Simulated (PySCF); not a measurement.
# Run report: CH6GaN, single-point calculation

System: CH6GaN.
Method: NEVPT2/cc-pVDZ, RHF (PySCF 2.14.0).

The geometry was optimised with LC-wPBE/LANL2DZ.

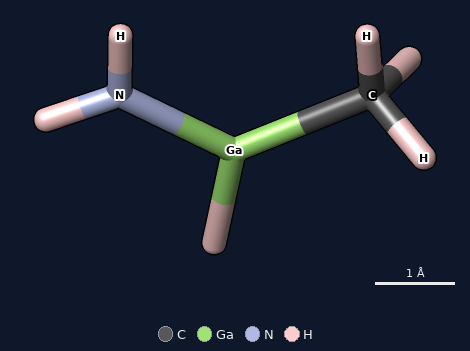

*The structure (stick view, seen at a tilt). Sticks mark near contacts.*

Bond lengths as drawn: C–Ga 1.96 Å, C–H 1.09 to 1.10 Å, Ga–H 1.58 Å, Ga–N 1.80 Å and H–N 1.01 Å.

Input (run.py):
```python
# [CH3][GaH][NH2]
from pyscf import gto, scf, mcscf, mrpt

system = gto.Mole()
system.atom = '''
C   -0.245941   0.904108  -1.122315
Ga   0.535225  -0.555029  -0.066888
N   -0.045116  -0.844841   1.609923
H   -0.784173   0.509543  -1.992163
H    0.535106   1.571856  -1.503444
H   -0.947975   1.501355  -0.531872
H    1.668257  -1.532496  -0.585576
H    0.313348  -1.581091   2.205308
H   -0.763045  -0.298376   2.069404
'''
system.basis = 'cc-pvdz'
system.charge = 0
system.verbose = 4
system.max_memory = 1860
system.build()

mf = scf.RHF(system)
mf = mf.density_fit(auxbasis='def2-universal-jkfit')
mf.kernel()

cas = mcscf.CASSCF(mf, 2, 2)
cas.fix_spin_(ss=0.0)
cas.natorb = True
cas.kernel()
e_pt2 = mrpt.NEVPT(cas).kernel()
e_tot = cas.e_tot + e_pt2
print('E(%s) = %.9f' % ('NEVPT2', e_tot))
```

Launch command:
```bash
OMP_NUM_THREADS=1 python run.py
```

Log:
```
PySCF version 2.14.0

[INPUT] num. atoms = 9
[INPUT] num. electrons = 50
[INPUT] charge = 0
[INPUT] spin (= nelec alpha-beta = 2S) = 0
[INPUT] symmetry False subgroup None
[INPUT] Mole.unit = angstrom
[INPUT] Symbol           X                Y                Z      unit          X                Y                Z       unit  Magmom
[INPUT]  1 C     -0.245941000000   0.904108000000  -1.122315000000 AA   -0.464761132802   1.708516507028  -2.120867975491 Bohr   0.0
[INPUT]  2 Ga     0.535225000000  -0.555029000000  -0.066888000000 AA    1.011428665020  -1.048852801191  -0.126400001020 Bohr   0.0
[INPUT]  3 N     -0.045116000000  -0.844841000000   1.609923000000 AA   -0.085256883836  -1.596518108804   3.042313551638 Bohr   0.0
[INPUT]  4 H     -0.784173000000   0.509543000000  -1.992163000000 AA   -1.481872204279   0.962896718689  -3.764642465492 Bohr   0.0
[INPUT]  5 H      0.535106000000   1.571856000000  -1.503444000000 AA    1.011203787612   2.970377347254  -2.841097403621 Bohr   0.0
[INPUT]  6 H     -0.947975000000   1.501355000000  -0.531872000000 AA   -1.791413122935   2.837149765746  -1.005092413325 Bohr   0.0
[INPUT]  7 H      1.668257000000  -1.532496000000  -0.585576000000 AA    3.152548835389  -2.895997726991  -1.106578265118 Bohr   0.0
[INPUT]  8 H      0.313348000000  -1.581091000000   2.205308000000 AA    0.592141901680  -2.987828968015   4.167428140312 Bohr   0.0
[INPUT]  9 H     -0.763045000000  -0.298376000000   2.069404000000 AA   -1.441946070719  -0.563848922143   3.910606801079 Bohr   0.0

nuclear repulsion = 189.146618177205
number of shells = 34
number of NR pGTOs = 171
number of NR cGTOs = 85
basis = cc-pvdz
ecp = {}

******** <class 'pyscf.df.df_jk.DFRHF'> ********
method = DFRHF
initial guess = minao
damping factor = 0
level_shift factor = 0
DIIS = <class 'pyscf.scf.diis.CDIIS'>
diis_start_cycle = 1
diis_space = 8
diis_damp = 0
SCF conv_tol = 1e-09
SCF conv_tol_grad = None
SCF max_cycles = 50
direct_scf = False
Set gradient conv threshold to 3.16228e-05
Initial guess from minao.
******** <class 'pyscf.df.df.DF'> ********
auxbasis = def2-universal-jkfit
init E= -2018.54073053352
  HOMO = -0.296710375557064  LUMO = 0.0444380164622658  gap/eV = 9.28312
cycle= 1 E= -2019.0070108006  delta_E= -0.466  |g|= 0.314  |ddm|= 2.29
  HOMO = -0.348859108730114  LUMO = 0.0967618380597783  gap/eV = 12.12596
cycle= 2 E= -2019.03659798125  delta_E= -0.0296  |g|= 0.136  |ddm|= 0.378
  HOMO = -0.39613450324804  LUMO = 0.0947808109993069  gap/eV = 13.35849
cycle= 3 E= -2019.04121826144  delta_E= -0.00462  |g|= 0.0463  |ddm|= 0.123
  HOMO = -0.384363981416139  LUMO = 0.0977939941794816  gap/eV = 13.12019
cycle= 4 E= -2019.04192401205  delta_E= -0.000706  |g|= 0.00436  |ddm|= 0.0553
  HOMO = -0.384743726851134  LUMO = 0.0978915632601796  gap/eV = 13.13318
cycle= 5 E= -2019.0419336919  delta_E= -9.68e-06  |g|= 0.00123  |ddm|= 0.00749
  HOMO = -0.384798640462792  LUMO = 0.0978588052942158  gap/eV = 13.13378
cycle= 6 E= -2019.04193445542  delta_E= -7.64e-07  |g|= 0.000389  |ddm|= 0.00203
  HOMO = -0.38480342420559  LUMO = 0.0978727197708249  gap/eV = 13.13429
cycle= 7 E= -2019.04193453606  delta_E= -8.06e-08  |g|= 0.000118  |ddm|= 0.000592
  HOMO = -0.384797362611242  LUMO = 0.0978790134092984  gap/eV = 13.13429
cycle= 8 E= -2019.04193454787  delta_E= -1.18e-08  |g|= 2.54e-05  |ddm|= 0.000275
  HOMO = -0.384791097376324  LUMO = 0.0978809015643911  gap/eV = 13.13417
cycle= 9 E= -2019.0419345486  delta_E= -7.32e-10  |g|= 6.13e-06  |ddm|= 7.09e-05
  HOMO = -0.384791321324072  LUMO = 0.0978806926741247  gap/eV = 13.13417
Extra cycle  E= -2019.04193454861  delta_E= -1.36e-11  |g|= 2.87e-06  |ddm|= 9.85e-06
converged SCF energy = -2019.04193454861

******** <class 'pyscf.mcscf.df.DFCASSCF'> ********
CAS (1e+1e, 2o), ncore = 24, nvir = 59
max_cycle_macro = 50
max_cycle_micro = 4
conv_tol = 1e-07
conv_tol_grad = None
orbital rotation max_stepsize = 0.02
orbital rotation threshold for CI restart = 0.01
augmented hessian ah_max_cycle = 30
augmented hessian ah_conv_tol = 1e-12
augmented hessian ah_linear dependence = 1e-14
augmented hessian ah_level shift = 1e-08
augmented hessian ah_start_tol = 2.5
augmented hessian ah_start_cycle = 3
augmented hessian ah_grad_trust_region = 3
kf_trust_region = 3
kf_interval = 4
ci_response_space = 4
ci_grad_trust_region = 3
with_dep4 0
natorb = True
canonicalization = True
sorting_mo_energy = False
ao2mo_level = 2
internal_rotation = False
******** <class 'pyscf.fci.addons.SpinPenaltyFCISolver'> ********
max. cycles = 50
conv_tol = 1e-08
davidson only = True
linear dependence = 1e-12
level shift = 0.001
max iter space = 12
nroots = 1
pspace_size = 400
spin = None
DFCASCI/DFCASSCF: density fitting for JK matrix and 2e integral transformation
CASCI E = -2019.04325928628  S^2 = 0.0000000
Set conv_tol_grad to 0.000316228
macro iter   1 ( 21 JK    4 micro), CASSCF E = -2019.04862707383  dE = -5.36778755e-03  S^2 = 0.0000000
               |grad[o]|=0.00984  |grad[c]|=0.0117  |ddm|=0.0349  |maxRot[o]|=0.314
macro iter   2 ( 21 JK    4 micro), CASSCF E = -2019.05458036494  dE = -5.95329111e-03  S^2 = 0.0000000
               |grad[o]|=0.028  |grad[c]|=0.00605  |ddm|=0.00962  |maxRot[o]|=0.313
macro iter   3 ( 14 JK    4 micro), CASSCF E = -2019.05509938904  dE = -5.19024101e-04  S^2 = 0.0000000
               |grad[o]|=0.0104  |grad[c]|=0.000642  |ddm|=0.00233  |maxRot[o]|=0.105
macro iter   4 (  3 JK    1 micro), CASSCF E = -2019.05509944473  dE = -5.56894975e-08  S^2 = 0.0000000
               |grad[o]|=0.00022  |grad[c]|=7.92e-05  |ddm|=0.000159  |maxRot[o]|=0.000881
1-step CASSCF converged in   4 macro ( 59 JK  13 micro) steps
CASSCF canonicalization
Natural occ [1.97935164 0.02064836]
Natural orbital (expansion on meta-Lowdin AOs) in CAS space
               #1        #2
0 C 1s           0.00000  -0.00000
0 C 2s          -0.00001  -0.00016
0 C 3s          -0.00009  -0.00028
0 C 2px         -0.01172  -0.02491
0 C 2py         -0.01151  -0.02436
0 C 2pz         -0.00689  -0.01480
0 C 3px         -0.00587  -0.02521
0 C 3py         -0.00600  -0.02444
0 C 3pz         -0.00362  -0.01408
0 C 3dxy         0.00046   0.00329
0 C 3dyz         0.00010  -0.00167
0 C 3dz^2       -0.00022  -0.00368
0 C 3dxz        -0.00094  -0.00660
0 C 3dx2-y2     -0.00203  -0.00864
1 Ga 1s         -0.00000  -0.00000
1 Ga 2s         -0.00000  -0.00000
1 Ga 3s          0.00001   0.00002
1 Ga 4s          0.00012   0.00016
1 Ga 5s         -0.00008  -0.00028
1 Ga 2px         0.00013   0.00020
1 Ga 2py         0.00011   0.00018
1 Ga 2pz         0.00006   0.00010
1 Ga 3px        -0.00155  -0.00238
1 Ga 3py        -0.00138  -0.00212
1 Ga 3pz        -0.00077  -0.00119
1 Ga 4px         0.23580   0.46671
1 Ga 4py         0.21045   0.41636
1 Ga 4pz         0.11779   0.23317
1 Ga 5px         0.01151   0.05219
1 Ga 5py         0.00987   0.04551
1 Ga 5pz         0.00565   0.02589
1 Ga 3dxy        0.00061  -0.00268
1 Ga 3dyz       -0.00100   0.00457
1 Ga 3dz^2      -0.00111   0.00482
1 Ga 3dxz       -0.00106   0.00452
1 Ga 3dx2-y2     0.00020  -0.00134
1 Ga 4dxy       -0.02064  -0.07940
1 Ga 4dyz        0.03580   0.13816
1 Ga 4dz^2       0.03763   0.14510
1 Ga 4dxz        0.03536   0.13576
1 Ga 4dx2-y2    -0.01076  -0.04267
2 N 1s          -0.00001  -0.00000
2 N 2s          -0.00003   0.00028
2 N 3s           0.00003   0.00004
2 N 2px          0.65129  -0.23373
2 N 2py          0.58084  -0.20831
2 N 2pz          0.32588  -0.11679
2 N 3px          0.06971   0.41212
2 N 3py          0.06219   0.36763
2 N 3pz          0.03493   0.20629
2 N 3dxy         0.00084   0.01415
2 N 3dyz        -0.00143  -0.02366
2 N 3dz^2       -0.00149  -0.02540
2 N 3dxz        -0.00143  -0.02416
2 N 3dx2-y2      0.00035   0.00580
3 H 1s           0.02823   0.06043
3 H 2s           0.01227   0.03961
3 H 2px          0.00030   0.00051
3 H 2py         -0.00084  -0.00383
3 H 2pz         -0.00009  -0.00158
4 H 1s          -0.02587  -0.05561
4 H 2s          -0.01145  -0.03641
4 H 2px         -0.00067  -0.00355
4 H 2py          0.00051   0.00117
4 H 2pz         -0.00032  -0.00003
5 H 1s          -0.00178  -0.00349
5 H 2s          -0.00024  -0.00127
5 H 2px          0.00069   0.00274
5 H 2py          0.00022   0.00125
5 H 2pz          0.00024   0.00059
6 H 1s          -0.00021  -0.00047
6 H 2s          -0.00015  -0.00038
6 H 2px         -0.00206  -0.01070
6 H 2py         -0.00186  -0.00962
6 H 2pz         -0.00104  -0.00540
7 H 1s          -0.00012  -0.00021
7 H 2s           0.00000  -0.00010
7 H 2px          0.01970   0.04441
7 H 2py          0.01757   0.03960
7 H 2pz          0.00986   0.02222
8 H 1s          -0.00035  -0.00037
8 H 2s           0.00005   0.00004
8 H 2px          0.01975   0.04416
8 H 2py          0.01764   0.03941
8 H 2pz          0.00994   0.02219
<CAS-nat-orb|mo-hf>  25     25       0.99857984
<CAS-nat-orb|mo-hf>  26     26       0.65435619
<CAS-nat-orb|mo-hf>  26     53       0.65123031
CASSCF energy = -2019.05509944473
CASCI E = -2019.05509944473  E(CI) = -1.34866001769660  S^2 = 0.0000000

******** <class 'pyscf.mrpt.nevpt2.NEVPT'> ********
NEVPT2 (1e+1e, 2o), ncore = 24, nvir = 59
root = 0
Natural occ [1.97935164 0.02064836]
Natural orbital (expansion on meta-Lowdin AOs) in CAS space
               #1        #2
0 C 1s           0.00000  -0.00000
0 C 2s          -0.00001  -0.00016
0 C 3s          -0.00009  -0.00028
0 C 2px         -0.01172  -0.02491
0 C 2py         -0.01151  -0.02436
0 C 2pz         -0.00689  -0.01480
0 C 3px         -0.00587  -0.02521
0 C 3py         -0.00600  -0.02444
0 C 3pz         -0.00362  -0.01408
0 C 3dxy         0.00046   0.00329
0 C 3dyz         0.00010  -0.00167
0 C 3dz^2       -0.00022  -0.00368
0 C 3dxz        -0.00094  -0.00660
0 C 3dx2-y2     -0.00203  -0.00864
1 Ga 1s         -0.00000  -0.00000
1 Ga 2s         -0.00000  -0.00000
1 Ga 3s          0.00001   0.00002
1 Ga 4s          0.00012   0.00016
1 Ga 5s         -0.00008  -0.00028
1 Ga 2px         0.00013   0.00020
1 Ga 2py         0.00011   0.00018
1 Ga 2pz         0.00006   0.00010
1 Ga 3px        -0.00155  -0.00238
1 Ga 3py        -0.00138  -0.00212
1 Ga 3pz        -0.00077  -0.00119
1 Ga 4px         0.23580   0.46671
1 Ga 4py         0.21045   0.41636
1 Ga 4pz         0.11779   0.23317
1 Ga 5px         0.01151   0.05219
1 Ga 5py         0.00987   0.04551
1 Ga 5pz         0.00565   0.02589
1 Ga 3dxy        0.00061  -0.00268
1 Ga 3dyz       -0.00100   0.00457
1 Ga 3dz^2      -0.00111   0.00482
1 Ga 3dxz       -0.00106   0.00452
1 Ga 3dx2-y2     0.00020  -0.00134
1 Ga 4dxy       -0.02064  -0.07940
1 Ga 4dyz        0.03580   0.13816
1 Ga 4dz^2       0.03763   0.14510
1 Ga 4dxz        0.03536   0.13576
1 Ga 4dx2-y2    -0.01076  -0.04267
2 N 1s          -0.00001  -0.00000
2 N 2s          -0.00003   0.00028
2 N 3s           0.00003   0.00004
2 N 2px          0.65129  -0.23373
2 N 2py          0.58084  -0.20831
2 N 2pz          0.32588  -0.11679
2 N 3px          0.06971   0.41212
2 N 3py          0.06219   0.36763
2 N 3pz          0.03493   0.20629
2 N 3dxy         0.00084   0.01415
2 N 3dyz        -0.00143  -0.02366
2 N 3dz^2       -0.00149  -0.02540
2 N 3dxz        -0.00143  -0.02416
2 N 3dx2-y2      0.00035   0.00580
3 H 1s           0.02823   0.06043
3 H 2s           0.01227   0.03961
3 H 2px          0.00030   0.00051
3 H 2py         -0.00084  -0.00383
3 H 2pz         -0.00009  -0.00158
4 H 1s          -0.02587  -0.05561
4 H 2s          -0.01145  -0.03641
4 H 2px         -0.00067  -0.00355
4 H 2py          0.00051   0.00117
4 H 2pz         -0.00032  -0.00003
5 H 1s          -0.00178  -0.00349
5 H 2s          -0.00024  -0.00127
5 H 2px          0.00069   0.00274
5 H 2py          0.00022   0.00125
5 H 2pz          0.00024   0.00059
6 H 1s          -0.00021  -0.00047
6 H 2s          -0.00015  -0.00038
6 H 2px         -0.00206  -0.01070
6 H 2py         -0.00186  -0.00962
6 H 2pz         -0.00104  -0.00540
7 H 1s          -0.00012  -0.00021
7 H 2s           0.00000  -0.00010
7 H 2px          0.01970   0.04441
7 H 2py          0.01757   0.03960
7 H 2pz          0.00986   0.02222
8 H 1s          -0.00035  -0.00037
8 H 2s           0.00005   0.00004
8 H 2px          0.01975   0.04416
8 H 2py          0.01764   0.03941
8 H 2pz          0.00994   0.02219
<CAS-nat-orb|mo-hf>  25     25       0.99857984
<CAS-nat-orb|mo-hf>  26     26       0.65435619
<CAS-nat-orb|mo-hf>  26     53       0.65123031
Using density fitting integrals for NEVPT2
Sr    (-1)',   E = -0.00000000009357
Si    (+1)',   E = -0.00000000011839
Sijrs (0)  ,   E = -0.32858003731449
Sijr  (+1) ,   E = -0.00440349513483
Srsi  (-1) ,   E = -0.03614731351369
Srs   (-2) ,   E = -0.00691899102908
Sij   (+2) ,   E = -0.00037206410468
Sir   (0)' ,   E = -0.04151708434388
Nevpt2 Energy = -0.417938985652586
E(NEVPT2) = -2019.473038430
```

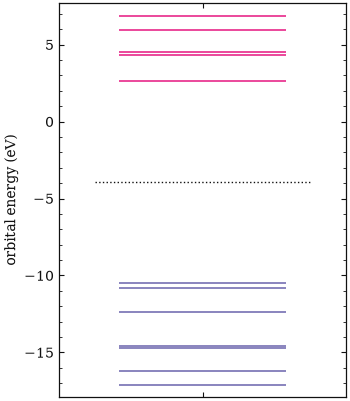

*Orbital energies near the frontier (SCF reference); the dotted line parts filled from empty levels, and levels within 0.02 eV of each other stand side by side.*

Highest filled −10.47 eV, lowest empty 2.66 eV, 13.13 eV apart.

Results in brief:

```tsv
quantity	value
outcome	converged
total energy	−2019.473038 hartree
SCF energy	−2019.041935 hartree
correlation energy	−0.431104 hartree
basis functions	85
HOMO of the SCF reference	−10.47 eV
LUMO of the SCF reference	2.66 eV
hardware	1 thread of Intel Xeon @ 2.50GHz (Skylake/Cascade Lake), 189 GiB of memory available, shared host
wall time	22 s
peak memory	0.21 GiB
```
